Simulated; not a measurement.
# Os: what a guessed cell relaxes into, part 2 of 2

Aim: relax a trial structure of Os and see where it ends.

DFT PBE, scalar-relativistic, plane waves, PAW.

**5. Relaxation on the finer mesh**

The end of the coarse run is made exact in the group found at a tolerance of 0.06 Å and reduced to its primitive cell.

input.yaml reads:

```yaml
crystal:
  lattice:
    - [2.6730059819, 0.0, 0.0]
    - [-1.3365029909, 2.3148910848, 0.0]
    - [0.0, 0.0, 2.5459631175]
  atoms:
    - { symbol: Os, position: [0.0, 0.0, 0.5] }
basis:
  ecutwfc: 420
kpoints:
  mp_grid: { grid: [24, 24, 22] }
hamiltonian:
  xc: pbe
scf:
  occupations: { method: gaussian, width: 0.1 }
output:
  forces: true
  stress: true
  eigenvalues: true
  write_density: true
  write_potential: true
  elf: true
  volumetric_format: npy
relax:
  adjacent_minimum: "off"
  f_tol: 0.01
  max_steps: 80
  cell: { stress_tol: 0.05 }
```

Run with:

```bash
> dft run input.yaml --threads 1 --pin off --max-ram 2560MiB --backend cpu --events-out ev --progress --plain --runs-dir out
```

What it wrote (excerpt; [...] marks lines left out):

```text
Warning: RAYON_NUM_THREADS=1 ignored (pool sized by the plan → 1); use --threads N
[...]
Pseudopotentials: kind: paw
Pseudopotential: Os, paw, valence charge 16, recommended cutoff 420 eV (normal), Os.paw
Functional definition: PBE
[...]
Crystal: 1 atoms, lattice volume = 15.754 Å³
Basis set: ecut = 420 eV, 315 PW (Γ), exchange–correlation on 36×36×36 points (8 copies of the dense FFT grid, shifted against one another)
Bands: 12, of which v1, the nominal top of the filled ones, is band 8 counted from 1 (7 counted from 0)
Symmetry: 24 space group operations
Space group: P6/mmm (ITA 191), of the structure as read, at distance tolerance 2.5e-5 Å
k-points: 732 of 12672
[...]
SCF iter   1: F=—  HF=-11383.403859 eV  |F-HF|=—  |Δ(HF+E_count)|=         —  Δρ=4.46e-3  dr2=1.29e-3  ethr=1.77e-3  ⟨swp⟩=5.0  Hψ=44378  notcnv=0
[...]
Entropy (-TS):   -0.006648 eV (-6.648 meV/atom)
Fermi energy:    22.370252 eV
[...]
--- Forces (eV/Å), atoms counted from 1 ---
  atom   1  Os    -0.00000000    -0.00000000     0.00000000
[...]
--- Stress (GPa, compression-positive) ---
        0.014483      -0.000000       0.000000
       -0.000000       0.014483      -0.000000
        0.000000      -0.000000       0.002488
  P = ⅓ Tr σ = 0.0105 GPa (0.105 kbar)
--- Band table (eV; the first three rows and the last of 732) ---
  k-point 0: bands = ["-63.7966", "-22.8018", "-22.7435", "-22.7435", "12.6313", "16.4589", "19.9461", "19.9461", "24.9333", "24.9333", "36.3362", "37.0624"]
[...]
--- Relaxed structure (5 steps of the walk, 4 accepted, 1 SCFs on fresh bases) ---
  F+E_penalty+E_count = -11383.40463926 eV   max|allowed force component| = 0.000e0 eV/Å   (the final SCF, on the basis selected at the relaxed cell)
  cell:  # Å, volume = 15.7871 Å³
    - [2.6650359341062013, -2.878137110467158e-11, 0.0]
    - [-1.332517967028175, 2.3079888209487525, 0.0]
    - [0.0, 0.0, 2.566637449724128]
  atoms:
    - { symbol: Os, position: [0.0, 0.0, 0.5000000000000001] }
```

It took 86 s on 1 thread of Arm Neoverse N1, shared host; peak memory 0.43 GiB.

Step by step:

```csv
step,energy from step 1 (eV/cell),largest force component (eV/Å),pressure (GPa),volume (Å³)
1,0.0000,0.0000,0.38,15.75
2,-0.0010,0.0000,-0.24,15.79
3,-0.0010,0.0000,0.92,15.74
4,-0.0011,0.0000,-0.06,15.79
5,-0.0011,0.0000,0.01,15.79
6,-0.0011,0.0000,0.01,15.79
```

Step 1 is the start. Step 6 repeats the geometry before it on a plane-wave basis chosen anew for that cell, so its energy need not be comparable with the rows above. Step 3 was tried and not accepted.

|  | before | after | change |
| --- | --- | --- | --- |
| a (Å) | 2.673 | 2.665 | -0.3 % |
| b (Å) | 2.673 | 2.665 | -0.3 % |
| c (Å) | 2.546 | 2.567 | +0.8 % |
| volume (Å³/atom) | 15.75 | 15.79 | +0.2 % |
| shortest distance (Å) | 2.546 | 2.567 | +0.8 % |
| space group (0.01 Å) | P6/mmm | P6/mmm | same |

The run keeps the 24 symmetry operations of the start, so it could not have lowered the symmetry.

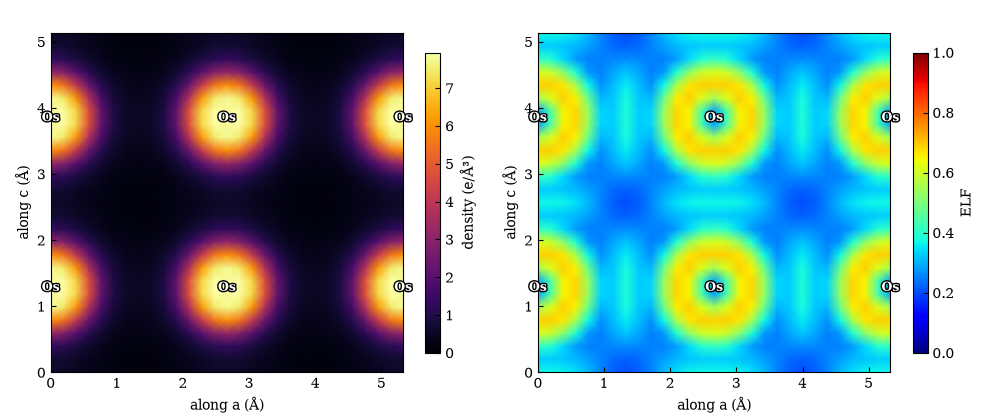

Density (left) and ELF (right) in a lattice plane of the grid's cell (edges 2.67 and 2.57 Å, at 0.000 of the third edge), which holds Os. Only atoms in the plane are labelled. Both are smooth fields of the valence electrons: close to the nuclei they are not physical.

**6. Changed: xc rpbe, pseudopotentials.kind paw, pseudopotentials.source jth, accuracy high**

input.yaml reads:

```yaml
crystal:
  lattice:
    - [2.6650359341, 0.0, 0.0]
    - [-1.332517967, 2.3079888209, 0.0]
    - [0.0, 0.0, 2.5666374497]
  atoms:
    - { symbol: Os, position: [0.0, 0.0, 0.5] }
basis:
  ecutwfc: 420
kpoints:
  mp_grid: { grid: [24, 24, 22] }
hamiltonian:
  xc: rpbe
  pseudopotentials: { kind: paw, source: jth }
scf:
  occupations: { method: gaussian, width: 0.1 }
output:
  forces: true
  eigenvalues: true
  stress: true
accuracy: high
```

Run with:

```bash
> dft run input.yaml --threads 1 --pin off --max-ram 2560MiB --backend cpu --events-out ev --progress --plain --runs-dir out
```

What it wrote (excerpt; [...] marks lines left out):

```text
Warning: basis.ecutwfc = 420 eV is below the records' recommended 600 eV, and the density's cutoff is lower with it unless basis.ecutrho_ratio is high enough to keep the records' density cutoff: compare with a run at a higher cutoff
Warning: <dir> the checks of this Os dataset prove no rule for summing its radial tables, as where they were carried onto another mesh than they were made on, and Gregory's rule is taken, under which a leading mesh point left out moves its sums only by what lay on the interval it spanned. [...]
Warning: RAYON_NUM_THREADS=1 ignored (pool sized by the plan → 1); use --threads N
[...]
Pseudopotentials: kind: paw
Pseudopotential: Os, paw, valence charge 8, recommended cutoff 600 eV (normal), Os.paw
Functional definition: RPBE
[...]
Crystal: 1 atoms, lattice volume = 15.787 Å³
Basis set: ecut = 420 eV, 315 PW (Γ), exchange–correlation on 40×40×40 points (8 copies of the dense FFT grid, shifted against one another)
Bands: 8, of which v1, the nominal top of the filled ones, is band 4 counted from 1 (3 counted from 0)
Symmetry: 24 space group operations
Space group: P6/mmm (ITA 191), of the structure as read, at distance tolerance 2.5e-5 Å
k-points: 732 of 12672
[...]
SCF iter   1: F=—  HF=-9505.310165 eV  |F-HF|=—  |Δ(HF+E_count)|=         —  Δρ=9.88e-2  dr2=1.61e0  ethr=3.10e-3  ⟨swp⟩=6.4  Hψ=51986  notcnv=0
[...]
SCF iter   8: F=-9504.796817 eV  HF=-9504.796817 eV  |F-HF|=3.64e-12  |Δ(HF+E_count)|=  1.09e-11  Δρ=7.06e-8  dr2=7.08e-13  ethr=1.00e-12  ⟨swp⟩=5.0  Hψ=20588  notcnv=0
[...]
SCF converged after 8 iterations
Free energy (F): -9504.796817 eV
[...]
E sigma→0 (E₀):  -9504.793506 eV
Entropy (-TS):   -0.006622 eV (-6.622 meV/atom)
Fermi energy:    16.415793 eV
[...]
--- Forces (eV/Å), atoms counted from 1 ---
  atom   1  Os    -0.00000000    -0.00000000     0.00000000
[...]
--- Stress (GPa, compression-positive) ---
        3.678924       0.000000       0.000000
        0.000000       3.678924       0.000000
        0.000000       0.000000       3.155908
  P = ⅓ Tr σ = 3.5046 GPa (35.046 kbar)
--- Band table (eV; the first three rows and the last of 732) ---
  k-point 0: bands = ["6.6998", "10.5290", "14.0003", "14.0003", "18.9456", "18.9456", "31.1622", "31.4287"]
[...]
```

Wall time 13 s (1 thread of Arm Neoverse N1, shared host); peak memory 0.36 GiB.

| run | ending | energy change | pressure (GPa) | gap (eV) | force (eV/Å) | cycles | time |
| --- | --- | --- | --- | --- | --- | --- | --- |
| step 5 | converged | - | 0.0 | 0.00 | 0.00 | - | 86 s |
| variant | converged | not comparable | 3.5 | 0.00 | 0.00 | 8 | 13 s |

A change of functional and potentials puts the total energy on another scale; the pressure goes from 0.0 to 3.5 GPa. The accuracy level changed too. The cutoff is under what these potentials recommend, as the log warns, so basis error is mixed in.

**7. Results**

This closing draws on all 2 parts. Changes of volume or cell count from the first structure of part 1.

```
                              quantity                                                                       value
symmetry at the end (tolerance 0.05 Å)                                                space group P6/mmm (No. 191)
                     conventional cell  a = 2.665 Å, b = 2.665 Å, c = 2.567 Å, α = 90.00°, β = 90.00°, γ = 120.00°
                                volume                                                               15.79 Å³/atom
        energy over the standard state                                                               +1.15 eV/atom
                       gap on the mesh                                                                none (metal)
```

In words: The symmetry goes from space group Cmmm (No. 65) to space group P6/mmm (No. 191), and the volume per atom grows by 5.6 % from the first guess. It lies above the element's standard state, so it is metastable at best. No finished test with a distortion of lower symmetry is shown, so the end may be a saddle point. Spin-orbit coupling is left out for Os. Other magnetic orders were not searched.
